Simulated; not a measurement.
# States across FeCo/LiF/NiAl

The density of states of FeCo/LiF/NiAl, layer by layer along the current (PBE). Dotted lines bound the barrier, the dashed one is the Fermi level; the scale's end colour stands for higher values too. The parts are FeCo B2 (001), LiF rock salt (001) and NiAl B2 (001). To fit on one net, parts of the stack are strained in the plane by up to 1.3 %. The stack stands between vacuum, so its outermost layers are free surfaces.

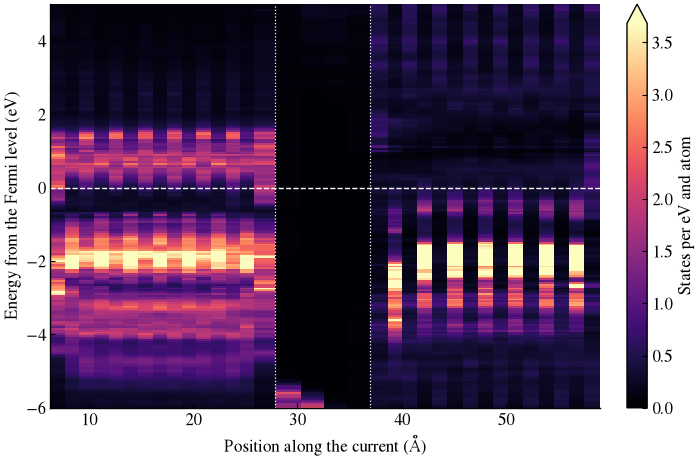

Within 0.15 eV of the Fermi level the layers inside the left electrode have about 0.39 (Co) and about 0.77 (Fe) states per eV and atom and those inside the right one 0.35 to 0.54 (Ni) and about 0.28 (Al); the barrier's first layer has 0.058 (F/Li), its last one 0.015 (F/Li), and those between them 0.00064 to 0.0012. States of a metal reach a little way into an insulator beside it; here few of them are left in the middle.

Unless a measurement is named, the values are calculated.

The run (SCF, transmission and DOS, PBE, spin-polarised, Li4Al8Fe8Co7Ni7F4, 38 atoms, k-mesh 10×10×1, cutoff 420 eV) took 18 min on 4 threads of Arm Neoverse V1, shared host.
